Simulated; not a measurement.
# Layer-resolved density of states of five layers of 1T-TiS₂

The density of states of five layers of 1T-TiS₂, projected onto the atoms of each layer (PBE-D3(BJ), 18 × 18 k-points in the plane). Symbols along the top name the layers, the dashed line is the Fermi level. The brightest or darkest 1 % of values share one colour.

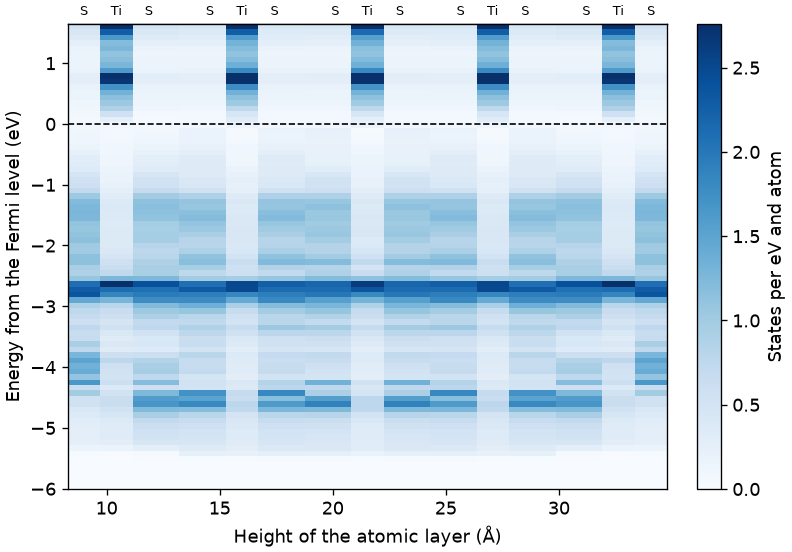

Within 1 eV of the Fermi level five of the Ti layers have the most states, 0.77 per eV and atom, and the S layers at 11.9 and 31.2 Å the fewest, 0.20. Only some of the empty bands were computed, so the map stops below the last of them and may lack states near its top.

Measured cost: 66 s on 4 threads of AMD EPYC 9R14 (Zen 4), shared host (SCF, bands and DOS, PBE-D3(BJ), TiS2, 15 atoms, k-mesh 18×18×1, cutoff 420 eV).
